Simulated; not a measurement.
**Run report: Cu4Sn, geometry relaxation (part 1 of 2)**

- system: Cu4Sn (I4/m, 5 atoms in the cell)
- method: DFT PBE, scalar-relativistic, plane waves, PAW, no spin polarisation

The structure was made by a generator, so it may or may not be a known phase.

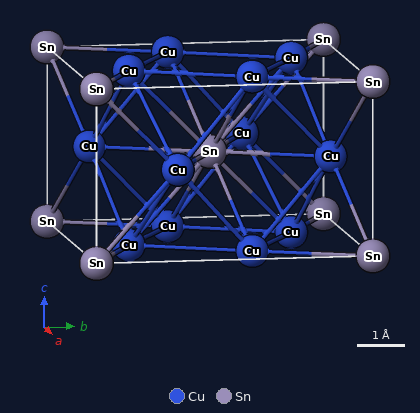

**Figure 1.** The structure as given in the input (ball-and-stick view of the cell 2 times as large as that of the calculation, set on its symmetry axes, seen slightly off an axis). Near neighbours in the crystal (not all of them lie inside the picture): Cu has 9 Cu at 2.58 to 2.80 Å and 3 Sn at 2.70 to 2.75 Å; Sn has 12 Cu at 2.70 to 2.75 Å.

Input file:
```yaml
crystal:
  lattice:
    - [-3.0343192058, 3.0343192058, 1.9063150757]
    - [3.0343192058, -3.0343192058, 1.9063150757]
    - [3.0343192058, 3.0343192058, -1.9063150757]
  atoms:
    - { symbol: Cu, position: [0.1887302789, 0.4028289446, 0.5915592235] }
    - { symbol: Cu, position: [0.5971710554, 0.1887302789, 0.7859013343] }
    - { symbol: Cu, position: [0.4028289446, 0.8112697211, 0.2140986657] }
    - { symbol: Cu, position: [0.8112697211, 0.5971710554, 0.4084407765] }
    - { symbol: Sn, position: [0.0, 0.0, 0.0] }
basis:
  ecutwfc: 420
kpoints:
  mp_grid: { grid: [12, 12, 12] }
hamiltonian:
  xc: pbe
scf:
  occupations: { method: fermi_dirac, width: 0.15 }
output:
  forces: true
  stress: true
  eigenvalues: true
  write_density: true
  write_potential: true
  elf: true
  volumetric_format: npy
relax:
  adjacent_minimum: "off"
  f_tol: 0.001
  max_steps: 60
  cell: { stress_tol: 0.01 }
```

Launched with:
```bash
dft run input.yaml --threads 1 --pin off --max-ram 2560MiB --backend cpu --events-out ev --progress --plain --runs-dir out
```

The program's output:
```
band count auto-derived: 55 (N_el = 90.0; filled up to band 45; 54 by the electrons, moments and atoms)
Engine: dft, x86_64-unknown-linux-gnu
Pseudopotentials: kind: paw
Pseudopotential: Cu, paw, valence charge 19, recommended cutoff 420 eV (normal), Cu.paw
Pseudopotential: Sn, paw, valence charge 14, recommended cutoff 420 eV (normal), Sn.paw
Functional definition: PBE
  parameter kappa = 0.804
  parameter beta = 0.06672455060314922
  exchange = pbe_x(kappa = kappa, mu = beta*pi^2/3)
  correlation = pbe_c(beta = beta)
Crystal: 5 atoms, lattice volume = 70.206 Å³
Basis set: ecut = 420 eV, 1359 PW (Γ), exchange–correlation on 64×64×64 points (8 copies of the dense FFT grid, shifted against one another)
Bands: 55, of which v1, the nominal top of the filled ones, is band 45 counted from 1 (44 counted from 0)
Symmetry: 8 space group operations
Space group: I4/m (ITA 87), of the structure as read, at distance tolerance 4.1e-5 Å
k-points: 242 of 1728
Non-local potential: Cu, projectors of the file, l = 0: 3, l = 1: 2, l = 2: 3, l = 3: 1
Non-local potential: Sn, projectors of the file, l = 0: 2, l = 1: 2, l = 2: 2, l = 3: 2
PAW form: soft (Blöchl's): semilocal exchange-correlation on the pseudo side does not see the compensation charge
PAW one-centre angular grid: Cu, 590 points (default); XC on 64 Gauss nodes
PAW one-centre angular grid: Sn, 590 points (default); XC on 64 Gauss nodes
Initial density: superposition of atomic densities (neutral atoms: chi_scale 0, normalization atom), corrected by the library's trained network
Initial wavefunctions: pseudopotential atomic-orbital guess
Functional: x = pbe(κ = 0.804, μ = 0.2195149727645171), c = pbe(β = 0.06672455060314922)
SCF iter   1: F=—  HF=-32524.796224 eV  |F-HF|=—  |Δ(HF+E_count)|=         —  Δρ=1.43e-3  dr2=7.85e-4  ethr=1.77e-3  ⟨swp⟩=5.6  Hψ=48442  notcnv=0  defer=184
preconditioner: auto → Kerker (q_TF=auto, 2.844 Å⁻¹)  [metal: Δε(μ)=0.004 eV  Ē_g=12.659 eV  σ=0.150 eV  W_gap=0.01  n_scr=32 (ndim 8)  ℏωp=33.8 eV  f_vac=0.000  D(μ)=1.45/eV (n_scr^D=4)]
SCF iter   2: F=—  HF=-32524.796494 eV  |F-HF|=—  |Δ(HF+E_count)|=   2.70e-4  Δρ=7.10e-4  dr2=2.26e-4  ethr=8.72e-7  ⟨swp⟩=2.6  Hψ=26847  notcnv=0  defer=183
SCF iter   3: F=—  HF=-32524.796553 eV  |F-HF|=—  |Δ(HF+E_count)|=   5.95e-5  Δρ=4.19e-4  dr2=9.83e-5  ethr=2.51e-7  ⟨swp⟩=2.2  Hψ=18015  notcnv=0  defer=183
SCF iter   4: F=—  HF=-32524.796555 eV  |F-HF|=—  |Δ(HF+E_count)|=   1.30e-6  Δρ=8.61e-5  dr2=5.95e-6  ethr=1.09e-7  ⟨swp⟩=2.0  Hψ=16353  notcnv=0  defer=183
SCF iter   5: F=—  HF=-32524.796555 eV  |F-HF|=—  |Δ(HF+E_count)|=   8.32e-8  Δρ=3.32e-5  dr2=5.97e-7  ethr=6.61e-9  ⟨swp⟩=2.3  Hψ=18574  notcnv=0  defer=183
SCF iter   6: F=-32524.796554 eV  HF=-32524.796554 eV  |F-HF|=7.98e-8  |Δ(HF+E_count)|=   8.38e-8  Δρ=1.20e-5  dr2=7.64e-8  ethr=1.11e-10  ⟨swp⟩=12.5  Hψ=97022  notcnv=0
SCF 1 converged in 6 iterations: F = -32524.796554 eV  dr2 = 7.64e-8
  greatest PAW one-centre occupation: 1.000 electrons in one spin orbital (limit 2), on the Cu atom at site 3 (counted from 0), in its partial waves of l = 0
relax step   1: F+E_penalty+E_count = -32524.79655435 eV  Δ(F+E_penalty+E_count) = +0.000e0 eV  max|allowed force component| = 8.744e-3 eV/Å  Δτ_max = 0.0000 Å  P = +0.108 GPa  Ω = 70.206 Å³  (6 SCF iters, dr2 threshold 1.00e-7 eV, accepted)
Crystal: 5 atoms, lattice volume = 70.265 Å³
Initial density: handed on by an earlier stage of this run
Initial wavefunctions: those handed on with the density
iter 1 solved again at ethr=4.80e-8 eV; its pass at ethr=3.10e-3 eV (dr2=4.32e-5 eV) is discarded
SCF iter   1: F=—  HF=-32524.796572 eV  |F-HF|=—  |Δ(HF+E_count)|=         —  Δρ=3.19e-4  dr2=4.51e-5  ethr=4.80e-8  ⟨swp⟩=2.2  Hψ=49848  notcnv=0
preconditioner: auto → Kerker (q_TF=auto, 2.843 Å⁻¹)  [metal: Δε(μ)=0.008 eV  Ē_g=12.651 eV  σ=0.150 eV  W_gap=0.01  n_scr=32 (ndim 8)  ℏωp=33.7 eV  f_vac=0.000  D(μ)=1.45/eV (n_scr^D=4)]
SCF iter   2: F=—  HF=-32524.796588 eV  |F-HF|=—  |Δ(HF+E_count)|=   1.62e-5  Δρ=1.10e-4  dr2=5.78e-6  ethr=4.80e-8  ⟨swp⟩=2.2  Hψ=16984  notcnv=0
SCF iter   3: F=—  HF=-32524.796574 eV  |F-HF|=—  |Δ(HF+E_count)|=   1.46e-5  Δρ=6.24e-5  dr2=2.33e-6  ethr=6.42e-9  ⟨swp⟩=2.1  Hψ=18723  notcnv=0
SCF iter   4: F=—  HF=-32524.796573 eV  |F-HF|=—  |Δ(HF+E_count)|=   4.54e-7  Δρ=1.38e-5  dr2=9.19e-8  ethr=2.59e-9  ⟨swp⟩=2.1  Hψ=17558  notcnv=0
iter 5 did not close the SCF: its close was put off for the readings that it lacked (scf_convergence_deferred on its scf_iter line)
SCF iter   5: F=-32524.796573 eV  HF=-32524.796573 eV  |F-HF|=1.44e-9  |Δ(HF+E_count)|=   3.42e-8  Δρ=2.91e-6  dr2=4.91e-9  ethr=1.02e-10  ⟨swp⟩=2.0  Hψ=19019  notcnv=0
SCF iter   6: F=-32524.796573 eV  HF=-32524.796573 eV  |F-HF|=6.88e-10  |Δ(HF+E_count)|=   3.41e-9  Δρ=9.46e-7  dr2=1.15e-9  ethr=5.46e-12  ⟨swp⟩=5.1  Hψ=77077  notcnv=0
SCF 2 converged in 6 iterations: F = -32524.796573 eV  dr2 = 1.15e-9
relax step   2: F+E_penalty+E_count = -32524.79657322 eV  Δ(F+E_penalty+E_count) = -1.886e-5 eV  max|allowed force component| = 5.416e-3 eV/Å  Δτ_max = 0.0011 Å  P = +0.012 GPa  Ω = 70.265 Å³  energy of the carried Pulay correction = -3.907e-5 eV  (6 SCF iters, dr2 threshold 4.10e-8 eV, accepted)
Crystal: 5 atoms, lattice volume = 70.276 Å³
iter 1 solved again at ethr=1.97e-8 eV; its pass at ethr=3.10e-3 eV (dr2=1.77e-5 eV) is discarded
SCF iter   1: F=—  HF=-32524.796580 eV  |F-HF|=—  |Δ(HF+E_count)|=         —  Δρ=2.27e-4  dr2=1.77e-5  ethr=1.97e-8  ⟨swp⟩=3.1  Hψ=52756  notcnv=0
preconditioner: auto → Kerker (q_TF=auto, 2.843 Å⁻¹)  [metal: Δε(μ)=0.010 eV  Ē_g=12.648 eV  σ=0.150 eV  W_gap=0.02  n_scr=32 (ndim 8)  ℏωp=33.7 eV  f_vac=0.000  D(μ)=1.45/eV (n_scr^D=4)]
SCF iter   2: F=—  HF=-32524.796587 eV  |F-HF|=—  |Δ(HF+E_count)|=   6.78e-6  Δρ=1.26e-4  dr2=5.97e-6  ethr=1.96e-8  ⟨swp⟩=1.0  Hψ=13310  notcnv=0
SCF iter   3: F=—  HF=-32524.796585 eV  |F-HF|=—  |Δ(HF+E_count)|=   1.86e-6  Δρ=3.46e-5  dr2=5.48e-7  ethr=6.64e-9  ⟨swp⟩=2.0  Hψ=23253  notcnv=0
SCF iter   4: F=—  HF=-32524.796585 eV  |F-HF|=—  |Δ(HF+E_count)|=   1.52e-7  Δρ=1.07e-5  dr2=5.41e-8  ethr=6.09e-10  ⟨swp⟩=2.0  Hψ=18580  notcnv=0
SCF iter   5: F=—  HF=-32524.796585 eV  |F-HF|=—  |Δ(HF+E_count)|=   5.07e-9  Δρ=1.95e-6  dr2=4.40e-9  ethr=6.01e-11  ⟨swp⟩=2.1  Hψ=16269  notcnv=0
SCF iter   6: F=-32524.796585 eV  HF=-32524.796585 eV  |F-HF|=2.98e-10  |Δ(HF+E_count)|=   1.11e-9  Δρ=6.11e-7  dr2=4.65e-10  ethr=2.04e-12  ⟨swp⟩=6.2  Hψ=67845  notcnv=0
SCF 3 converged in 6 iterations: F = -32524.796585 eV  dr2 = 4.65e-10
relax step   3: F+E_penalty+E_count = -32524.79658522 eV  Δ(F+E_penalty+E_count) = -1.201e-5 eV  max|allowed force component| = 1.547e-3 eV/Å  Δτ_max = 0.0014 Å  P = -0.008 GPa  Ω = 70.276 Å³  energy of the carried Pulay correction = -4.639e-5 eV  (6 SCF iters, dr2 threshold 1.83e-9 eV, accepted)
Crystal: 5 atoms, lattice volume = 70.274 Å³
iter 1 solved again at ethr=2.00e-9 eV; its pass at ethr=3.10e-3 eV (dr2=1.80e-6 eV) is discarded
SCF iter   1: F=—  HF=-32524.796579 eV  |F-HF|=—  |Δ(HF+E_count)|=         —  Δρ=7.10e-5  dr2=1.75e-6  ethr=2.00e-9  ⟨swp⟩=2.6  Hψ=52121  notcnv=0
preconditioner: auto → Kerker (q_TF=auto, 2.843 Å⁻¹)  [metal: Δε(μ)=0.009 eV  Ē_g=12.648 eV  σ=0.150 eV  W_gap=0.01  n_scr=32 (ndim 8)  ℏωp=33.7 eV  f_vac=0.000  D(μ)=1.45/eV (n_scr^D=4)]
SCF iter   2: F=—  HF=-32524.796590 eV  |F-HF|=—  |Δ(HF+E_count)|=   1.17e-5  Δρ=4.01e-5  dr2=6.22e-7  ethr=1.95e-9  ⟨swp⟩=1.0  Hψ=13310  notcnv=0
SCF iter   3: F=—  HF=-32524.796590 eV  |F-HF|=—  |Δ(HF+E_count)|=   2.87e-7  Δρ=8.53e-6  dr2=3.14e-8  ethr=6.92e-10  ⟨swp⟩=2.0  Hψ=23247  notcnv=0
SCF iter   4: F=—  HF=-32524.796590 eV  |F-HF|=—  |Δ(HF+E_count)|=   8.69e-9  Δρ=3.22e-6  dr2=5.19e-9  ethr=3.49e-11  ⟨swp⟩=2.0  Hψ=18598  notcnv=0
iter 5 did not close the SCF: its close was put off for the readings that it lacked (scf_convergence_deferred on its scf_iter line)
SCF iter   5: F=-32524.796590 eV  HF=-32524.796590 eV  |F-HF|=3.82e-10  |Δ(HF+E_count)|=  6.91e-10  Δρ=8.49e-7  dr2=5.73e-10  ethr=5.77e-12  ⟨swp⟩=1.2  Hψ=13369  notcnv=0
SCF iter   6: F=-32524.796590 eV  HF=-32524.796590 eV  |F-HF|=2.55e-11  |Δ(HF+E_count)|=  1.49e-10  Δρ=1.55e-7  dr2=2.94e-11  ethr=1.00e-12  ⟨swp⟩=5.0  Hψ=66383  notcnv=0
SCF 4 converged in 6 iterations: F = -32524.796590 eV  dr2 = 2.94e-11
relax step   4: F+E_penalty+E_count = -32524.79659004 eV  Δ(F+E_penalty+E_count) = -4.821e-6 eV  max|allowed force component| = 5.103e-4 eV/Å  Δτ_max = 0.0004 Å  P = -0.004 GPa  Ω = 70.274 Å³  energy of the carried Pulay correction = -4.477e-5 eV  (6 SCF iters, dr2 threshold 6.33e-10 eV, accepted)
Crystal: 5 atoms, lattice volume = 70.271 Å³
iter 1 solved again at ethr=6.47e-9 eV; its pass at ethr=3.10e-3 eV (dr2=5.83e-6 eV) is discarded
SCF iter   1: F=—  HF=-32524.796586 eV  |F-HF|=—  |Δ(HF+E_count)|=         —  Δρ=1.18e-4  dr2=5.12e-6  ethr=6.47e-9  ⟨swp⟩=2.6  Hψ=52045  notcnv=0
preconditioner: auto → Kerker (q_TF=auto, 2.843 Å⁻¹)  [metal: Δε(μ)=0.002 eV  Ē_g=12.651 eV  σ=0.150 eV  W_gap=0.00  n_scr=32 (ndim 8)  ℏωp=33.7 eV  f_vac=0.000  D(μ)=1.45/eV (n_scr^D=4)]
SCF iter   2: F=—  HF=-32524.796597 eV  |F-HF|=—  |Δ(HF+E_count)|=   1.06e-5  Δρ=6.76e-5  dr2=1.87e-6  ethr=5.69e-9  ⟨swp⟩=1.0  Hψ=13310  notcnv=0
SCF iter   3: F=—  HF=-32524.796596 eV  |F-HF|=—  |Δ(HF+E_count)|=   8.57e-7  Δρ=1.19e-5  dr2=6.78e-8  ethr=2.07e-9  ⟨swp⟩=2.0  Hψ=23249  notcnv=0
SCF iter   4: F=—  HF=-32524.796596 eV  |F-HF|=—  |Δ(HF+E_count)|=   1.36e-8  Δρ=5.72e-6  dr2=1.58e-8  ethr=7.54e-11  ⟨swp⟩=2.0  Hψ=18658  notcnv=0
SCF iter   5: F=—  HF=-32524.796596 eV  |F-HF|=—  |Δ(HF+E_count)|=   3.00e-9  Δρ=1.84e-6  dr2=2.38e-9  ethr=1.75e-11  ⟨swp⟩=2.0  Hψ=19835  notcnv=0
SCF iter   6: F=-32524.796596 eV  HF=-32524.796596 eV  |F-HF|=9.09e-11  |Δ(HF+E_count)|=  5.35e-10  Δρ=3.16e-7  dr2=1.32e-10  ethr=1.00e-12  ⟨swp⟩=4.7  Hψ=69409  notcnv=0
SCF 5 converged in 6 iterations: F = -32524.796596 eV  dr2 = 1.32e-10
  greatest PAW one-centre occupation: 1.000 electrons in one spin orbital (limit 2), on the Cu atom at site 2 (counted from 0), in its partial waves of l = 0
relax step   5: F+E_penalty+E_count = -32524.79659600 eV  Δ(F+E_penalty+E_count) = -5.959e-6 eV  max|allowed force component| = 4.536e-4 eV/Å  Δτ_max = 0.0007 Å  P = +0.002 GPa  Ω = 70.271 Å³  energy of the carried Pulay correction = -4.247e-5 eV  (6 SCF iters, dr2 threshold 3.37e-10 eV, accepted)
Initial wavefunctions: pseudopotential atomic-orbital guess (no wavefunctions were taken with the density)
iter 1 solved again at ethr=1.54e-8 eV; its pass at ethr=3.10e-3 eV (dr2=1.39e-5 eV) is discarded
SCF iter   1: F=—  HF=-32524.796630 eV  |F-HF|=—  |Δ(HF+E_count)|=         —  Δρ=2.30e-6  dr2=5.83e-10  ethr=1.54e-8  ⟨swp⟩=4.0  Hψ=87708  notcnv=0
eigensolver tolerance schedule: the retry pair's looser diagonalisation over-reported the residual by 23794.49 of it (diagonalisation noise at 0.13 of the residual, at the tolerance the schedule requests for it); recorded, not acted on — ethr = c·dr2/N_el stays at c = 1.0e-1
SCF iter   2: F=—  HF=-32524.796641 eV  |F-HF|=—  |Δ(HF+E_count)|=   1.14e-5  Δρ=1.76e-6  dr2=1.19e-9  ethr=1.00e-12  ⟨swp⟩=3.0  Hψ=31277  notcnv=0
SCF iter   3: F=—  HF=-32524.796641 eV  |F-HF|=—  |Δ(HF+E_count)|=  7.28e-11  Δρ=6.26e-7  dr2=1.60e-10  ethr=1.00e-12  ⟨swp⟩=1.0  Hψ=13310  notcnv=0
SCF iter   4: F=—  HF=-32524.796641 eV  |F-HF|=—  |Δ(HF+E_count)|=  5.82e-11  Δρ=7.81e-8  dr2=6.35e-12  ethr=1.00e-12  ⟨swp⟩=1.0  Hψ=13310  notcnv=0
SCF iter   5: F=—  HF=-32524.796641 eV  |F-HF|=—  |Δ(HF+E_count)|=  7.28e-12  Δρ=5.67e-8  dr2=3.30e-12  ethr=1.00e-12  ⟨swp⟩=1.0  Hψ=13310  notcnv=0
iter 6 did not close the SCF: its close was put off for the readings that it lacked (scf_convergence_deferred on its scf_iter line)
SCF iter   6: F=-32524.796641 eV  HF=-32524.796641 eV  |F-HF|=3.64e-12  |Δ(HF+E_count)|=    0.00e0  Δρ=2.02e-8  dr2=5.49e-13  ethr=1.00e-12  ⟨swp⟩=1.0  Hψ=13310  notcnv=0
iter 7 did not close the SCF: its close was put off for the readings that it lacked (scf_convergence_deferred on its scf_iter line)
SCF iter   7: F=-32524.796641 eV  HF=-32524.796641 eV  |F-HF|=3.64e-12  |Δ(HF+E_count)|=  3.64e-12  Δρ=8.20e-9  dr2=7.66e-14  ethr=1.00e-12  ⟨swp⟩=1.0  Hψ=13310  notcnv=0
iter 8 did not close the SCF: its close was put off for the readings that it lacked (scf_convergence_deferred on its scf_iter line)
SCF iter   8: F=-32524.796641 eV  HF=-32524.796641 eV  |F-HF|=3.64e-12  |Δ(HF+E_count)|=  1.09e-11  Δρ=1.76e-9  dr2=2.06e-15  ethr=1.00e-12  ⟨swp⟩=1.0  Hψ=13310  notcnv=0
iter 9 did not close the SCF: its close was put off for the readings that it lacked (scf_convergence_deferred on its scf_iter line)
SCF iter   9: F=-32524.796641 eV  HF=-32524.796641 eV  |F-HF|=7.28e-12  |Δ(HF+E_count)|=  7.28e-12  Δρ=4.38e-10  dr2=8.60e-17  ethr=1.00e-12  ⟨swp⟩=1.0  Hψ=13310  notcnv=0
SCF iter  10: F=-32524.796641 eV  HF=-32524.796641 eV  |F-HF|=0.00e0  |Δ(HF+E_count)|=    0.00e0  Δρ=8.26e-11  dr2=5.14e-18  ethr=1.00e-12  ⟨swp⟩=2.0  Hψ=34494  notcnv=0
SCF 6 converged in 10 iterations: F = -32524.796641 eV  dr2 = 5.14e-18
relax step   6: F+E_penalty+E_count = -32524.79664130 eV  Δ(F+E_penalty+E_count) = -4.530e-5 eV  max|allowed force component| = 4.516e-4 eV/Å  Δτ_max = 0.0000 Å  P = +0.001 GPa  Ω = 70.271 Å³  stress off target by 6.10e-3 GPa  SCF on the basis re-selected at this cell (its energy is not comparable with the rows above)  (10 SCF iters)
```

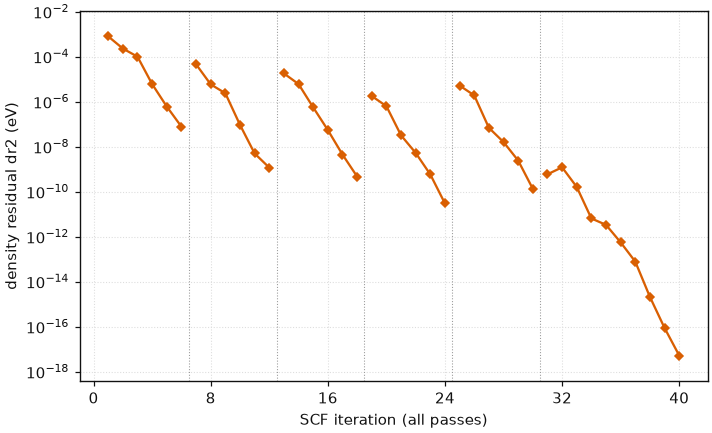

**Figure 2.** Convergence of the self-consistent field: density residual dr2 against the SCF iteration. The dotted lines part the SCF passes of the relaxation: geometry steps, rejected trials and re-solves on a re-selected basis. The 6 passes take 6 to 10 iterations each, 40 in all.

The PBE cell relaxation behind this (5 atoms in its input) needed 85 s on one thread of AMD EPYC 9R45 (Zen 5), with a peak memory of 0.92 GiB. The host was shared with other jobs. The program was a development build.
